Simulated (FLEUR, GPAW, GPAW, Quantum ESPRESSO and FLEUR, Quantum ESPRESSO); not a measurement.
## Fe2O3 (Hematite) in 3 programs: moments and magnetic orders

Aim: run the same typed orders of Fe2O3 (Hematite) in GPAW, Quantum ESPRESSO and FLEUR, with one cell, functional, mesh and smearing, and see how far moments and energies hang on the program.

Calculated with GPAW, Quantum ESPRESSO and FLEUR; PBE with U = 4.5 eV on Fe, collinear spins, no spin–orbit coupling, Fermi–Dirac smearing of 0.1 eV.

## (1) Set-up

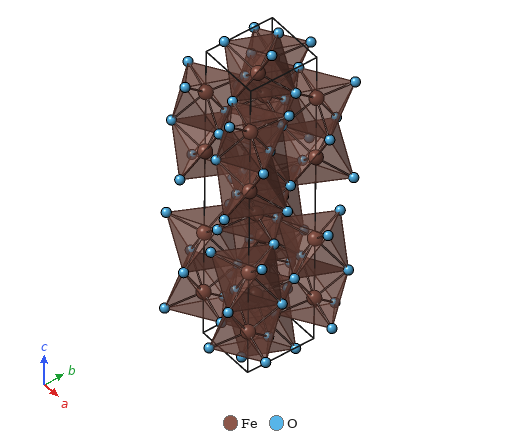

Start, viewed slightly off an axis; iron brown, oxygen blue. This picture shows the conventional cell, with its axes. Some periodic images of atoms are drawn too.

Coordinates:

```
CELL_PARAMETERS angstrom
2.51900 1.45435 4.59067
-2.51900 1.45435 4.59067
0.00000 -2.90869 4.59067
ATOMIC_POSITIONS crystal
Fe 0.35530 0.35530 0.35530
Fe 0.14470 0.14470 0.14470
Fe 0.64470 0.64470 0.64470
Fe 0.85530 0.85530 0.85530
O 0.55590 0.94410 0.25000
O 0.25000 0.55590 0.94410
O 0.94410 0.25000 0.55590
O 0.44410 0.05590 0.75000
O 0.75000 0.44410 0.05590
O 0.05590 0.75000 0.44410
```

## (2) Parallel start in GPAW

Plane waves with the program's own PAW setups, which fix its choice of frozen core and projectors.

order1.py

```python
import json
import numpy as np
from ase import Atoms
from ase.parallel import paropen, parprint
from gpaw import GPAW

atoms = Atoms(['Fe', 'Fe', 'Fe', 'Fe', 'O', 'O', 'O', 'O', 'O', 'O'],
    cell=[[2.519, 1.45434533, 4.59066667],
         [-2.519, 1.45434533, 4.59066667],
         [0.0, -2.90869066, 4.59066667]],
    scaled_positions=[[0.3553, 0.3553, 0.3553],
         [0.1447, 0.1447, 0.1447],
         [0.6447, 0.6447, 0.6447],
         [0.8553, 0.8553, 0.8553],
         [0.5559, 0.9441, 0.25],
         [0.25, 0.5559, 0.9441],
         [0.9441, 0.25, 0.5559],
         [0.4441, 0.0559, 0.75],
         [0.75, 0.4441, 0.0559],
         [0.0559, 0.75, 0.4441]],
    pbc=True,
    magmoms=[4.0, 4.0, 4.0, 4.0, 0.0, 0.0, 0.0, 0.0, 0.0, 0.0])
atoms.calc = GPAW(mode={'name': 'pw', 'ecut': 700},
    xc='PBE',
    kpts={'size': (6, 6, 6), 'gamma': True},
    occupations={'name': 'fermi-dirac', 'width': 0.1},
    convergence={'density': 1e-05, 'energy': 1e-05},
    maxiter=200,
    setups={'Fe': ':d,4.5'},
    txt='order1.txt')
e = atoms.get_potential_energy(force_consistent=True)
res = {'free_energy': e, 'energy_sigma0': atoms.get_potential_energy(), 'fermi_energy': atoms.calc.get_fermi_level()}
res['moments'] = atoms.get_magnetic_moments().tolist()
res['total'] = atoms.get_magnetic_moment()
parprint('site moments (muB):', np.round(res['moments'], 3))
parprint(f"total moment: {res['total']:.3f} muB")
parprint(f'free energy: {e:.6f} eV')
atoms.calc.write('order1.gpw')
with paropen('results.json', 'w') as f:
    json.dump(res, f)
```

The run is started by

```
> OMP_NUM_THREADS=1 mpirun -n 4 gpaw python order1.py > order1.log
```

Numbers of over 12 decimals in the logs are rounded to 6 here.

The program printed:

```text
site moments (muB): [4.276 4.276 4.276 4.276 0.268 0.268 0.268 0.268 0.268 0.268]
total moment: 20.000 muB
free energy: -74.705088 eV

--- order1.txt ---
Input parameters:
  mode=PW(ecut=700),
  convergence={'density': 1e-05, 'energy': 1e-05},
  kpts=MonkhorstPack(size=(6, 6, 6), gamma=True),
  maxiter=200,
  occupations=Occupations(name='fermi-dirac', width=0.1),
  setups={'Fe': ':d,4.5'},
  xc=XC(name='PBE')

Diagonalizing LCAO Hamiltonian
Converting LCAO to pw mode

            Fe

          O Fe
                O
         O
               O
        O
            FeO

            Fe

Atoms  # Å, Bohr magnetons
|   | symbol |         x |         y |         z |    initial magnetic moments |
|---|--------|-----------|-----------|-----------|-----------------------------|
| 0 |     Fe |  0.000000 |  0.000000 |  4.893192 | ( 0.0000,  0.0000,  4.0000) |
| 1 |     Fe |  0.000000 |  0.000000 |  1.992808 | ( 0.0000,  0.0000,  4.0000) |
| 2 |     Fe | -0.000000 | -0.000000 |  8.878808 | ( 0.0000,  0.0000,  4.0000) |
| 3 |     Fe | -0.000000 | -0.000000 | 11.779192 | ( 0.0000,  0.0000,  4.0000) |
| 4 |      O | -0.977876 |  1.454345 |  8.033667 | ( 0.0000,  0.0000,  0.0000) |
| 5 |      O | -0.770562 | -1.574038 |  8.033667 | ( 0.0000,  0.0000,  0.0000) |
| 6 |      O |  1.748438 |  0.119693 |  8.033667 | ( 0.0000,  0.0000,  0.0000) |
| 7 |      O |  0.977876 | -1.454345 |  5.738333 | ( 0.0000,  0.0000,  0.0000) |
| 8 |      O |  0.770562 |  1.574038 |  5.738333 | ( 0.0000,  0.0000,  0.0000) |
| 9 |      O | -1.748438 | -0.119693 |  5.738333 | ( 0.0000,  0.0000,  0.0000) |

Number of symmetries: 2

BZ-sampling:
[...]
Free energy:     -74.705088
  Extrapolated:    -74.704913

dipole moment: (0.000000, -0.000000, -0.000262)  # |e|*Ang

Total magnetic moment: (0.000000, 0.000000, 19.999596)

Local magnetic moments
|        x |        y |        z |
|----------|----------|----------|
| 0.000000 | 0.000000 | 4.276306 |  # Fe   0
| 0.000000 | 0.000000 | 4.276303 |  # Fe   1
| 0.000000 | 0.000000 | 4.276306 |  # Fe   2
| 0.000000 | 0.000000 | 4.276303 |  # Fe   3
| 0.000000 | 0.000000 | 0.267927 |  # O    4
| 0.000000 | 0.000000 | 0.268012 |  # O    5
| 0.000000 | 0.000000 | 0.268012 |  # O    6
| 0.000000 | 0.000000 | 0.267927 |  # O    7
| 0.000000 | 0.000000 | 0.268012 |  # O    8
| 0.000000 | 0.000000 | 0.268012 |  # O    9

Fermi level: 7.265
Eigenvalues  # (at kpt = [0.000, 0.000, 0.000])
| band index |      eig [eV] | occ [0-1] |      eig [eV] | occ [0-1] |
|------------|---------------|-----------|---------------|-----------|
|          0 |       -12.638 |     1.000 |       -12.016 |     1.000 |
|        ... |               |           |               |           |
|         26 |         1.384 |     1.000 |         8.396 |     0.000 |
|         27 |         1.501 |     1.000 |         8.731 |     0.000 |
|         28 |         1.974 |     1.000 |         8.736 |     0.000 |
|         29 |         1.974 |     1.000 |         8.890 |     0.000 |
[...]
|         39 |         5.625 |     1.000 |         9.898 |     0.000 |
|         40 |         6.015 |     1.000 |        10.623 |     0.000 |
|         41 |         6.015 |     1.000 |        10.624 |     0.000 |
|        ... |               |           |               |           |
|         54 |        19.328 |     0.000 |        20.645 |     0.000 |

Gap: 1.435 eV
Transition (v -> c):
  (s=0, k=0, n=43, [0.00, 0.00, 0.00]) -> (s=1, k=58, n=24, [0.33, -0.33, 0.00])
Direct/indirect transitions are different
Direct gap: 1.684 eV
Transition at: (s=0->1, k=58, n=43, [0.33, -0.33, 0.00])

[key lines of the parts left out:]
Converged in 12 steps
```

Spin moment in the augmentation sphere by atom:

```csv
atom,spin moment in the augmentation sphere (μB)
Fe1,4.28
Fe2,4.28
Fe3,4.28
Fe4,4.28
O5,0.27
O6,0.27
O7,0.27
O8,0.27
O9,0.27
O10,0.27
```

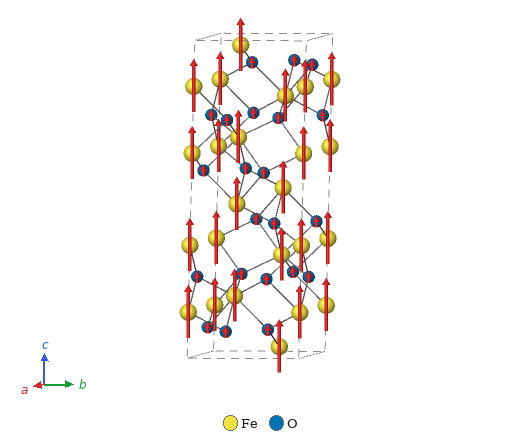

Spin moment in the augmentation sphere as arrows, the longest 4.28 μB. Up and down stand for the sign. Arrows give size and sign along the axis of quantisation, drawn up and down the page. Each arrow also spans its atom, so small moments look longer than they are. Some periodic images of atoms are drawn too.

The run ends ferromagnetic, with a net moment of 20.0 μB a cell.

## (3) Quantum ESPRESSO (plane waves, pseudopotentials)

Plane waves with published pseudopotentials, named in the input.

pw.in

```
&CONTROL
  calculation = 'scf'
  prefix = 'pwscf'
  outdir = './tmp'
  pseudo_dir = './pseudo'
  disk_io = 'nowf'
  tprnfor = .true.
  tstress = .true.
/
&SYSTEM
  ibrav = 0
  celldm(1) = 8
  nat = 10
  ntyp = 2
  ecutwfc = 40
  ecutrho = 280
  nbnd = 72
  occupations = 'smearing'
  smearing = 'fd'
  degauss = 0.00734986
  nspin = 2
  starting_magnetization(1) = 0.25
  starting_magnetization(2) = 0
/
&ELECTRONS
  conv_thr = 2d-08
  electron_maxstep = 150
  mixing_beta = 0.3
/
ATOMIC_SPECIES
Fe     55.8450 fe_pbe_v1.5.uspp.F.UPF
O      15.9990 o_pbe_v1.2.uspp.F.UPF
CELL_PARAMETERS alat
   0.5950275134915    0.3435392950923    1.0843878411890
  -0.5950275134915    0.3435392950923    1.0843878411890
   0.0000000000000   -0.6870785901845    1.0843878411890
ATOMIC_POSITIONS crystal
Fe      0.3553000000    0.3553000000    0.3553000000
Fe      0.1447000000    0.1447000000    0.1447000000
Fe      0.6447000000    0.6447000000    0.6447000000
Fe      0.8553000000    0.8553000000    0.8553000000
O       0.5559000000    0.9441000000    0.2500000000
O       0.2500000000    0.5559000000    0.9441000000
O       0.9441000000    0.2500000000    0.5559000000
O       0.4441000000    0.0559000000    0.7500000000
O       0.7500000000    0.4441000000    0.0559000000
O       0.0559000000    0.7500000000    0.4441000000
K_POINTS automatic
6 6 6 0 0 0
HUBBARD {ortho-atomic}
U Fe-3d 4.5000
```

The run is started by

```
> OMP_NUM_THREADS=1 mpirun -n 4 pw.x -nk 4 -in pw.in > pw.out
```

The program printed:

```text
Program PWSCF v.7.5 starts
     [... lines left out ...]
     number of atoms/cell      =           10
     [... lines left out ...]
     number of electrons       =       100.00
     number of Kohn-Sham states=           72
     kinetic-energy cutoff     =      40.0000  Ry
     charge density cutoff     =     280.0000  Ry
     scf convergence threshold =      2.0E-08
     [... lines left out ...]
     12 Sym. Ops., with inversion, found ( 6 have fractional translation)
     [... lines left out ...]
     number of k points=    32  Fermi-Dirac smearing, width (Ry)=  0.0073
     [... lines left out ...]
     iteration # 11     ecut=    40.00 Ry     beta= 0.30
     [... lines left out ...]
     Magnetic moment per site  (integrated on atomic sphere of radius R)
     atom   1 (R=0.190)  charge= 12.8531  magn=  3.9689
     atom   2 (R=0.190)  charge= 12.8531  magn=  3.9689
     atom   3 (R=0.190)  charge= 12.8531  magn=  3.9689
     atom   4 (R=0.190)  charge= 12.8531  magn=  3.9689
     atom   5 (R=0.190)  charge=  5.4203  magn=  0.3773
     atom   6 (R=0.190)  charge=  5.4203  magn=  0.3773
     atom   7 (R=0.190)  charge=  5.4203  magn=  0.3773
     atom   8 (R=0.190)  charge=  5.4203  magn=  0.3773
     atom   9 (R=0.190)  charge=  5.4203  magn=  0.3773
     atom  10 (R=0.190)  charge=  5.4203  magn=  0.3773
     [... lines left out ...]
     Tr[ns(  1)] (up, down, total) =   4.98395  0.67990  5.66386
     [... lines left out ...]
     Tr[ns(  2)] (up, down, total) =   4.98395  0.67990  5.66386
     [... lines left out ...]
     Tr[ns(  3)] (up, down, total) =   4.98395  0.67990  5.66386
     [... lines left out ...]
     Tr[ns(  4)] (up, down, total) =   4.98395  0.67990  5.66386
     [... lines left out ...]
     the Fermi energy is    11.6666 ev
!    total energy              =   -1194.66532886 Ry
     estimated scf accuracy    <       0.00000001 Ry
     smearing contrib. (-TS)   =      -0.00007412 Ry
     [... lines left out ...]
     total magnetization       =    20.00 Bohr mag/cell
     absolute magnetization    =    20.00 Bohr mag/cell
     convergence has been achieved in  11 iterations
     [... lines left out ...]
     Total force =     0.028412     Total SCF correction =     0.000136
     [... lines left out ...]
          total   stress  (Ry/bohr**3)                   (kbar)     P=      146.78
     [... lines left out ...]
   JOB DONE.
```

The job ended after 2.6 min (4 MPI ranks of Arm Neoverse V1, shared host; peak memory 0.81 GiB; 10 min of CPU time).

The run ends ferromagnetic, with a net moment of 20.0 μB a cell, as in GPAW.

(Part 1 of 2 ends here.)

[Logs and program files are shortened in this print: banners, set-up blocks, solver, clock and traceback lines can be left out without a mark of their own.]

[Logs are printed without paths, hosts, clocks, repeated set-up lines and the standing remarks that a program may print on its own settings, such as how far it seeks lower states.]

[Hosts, paths, dates, database ids (printed as entryN), source tags and the programs' standing remarks are cut or masked in the printed files.]

[Where a cell is said to come from a database of computed structures, the database is the Materials Project.]
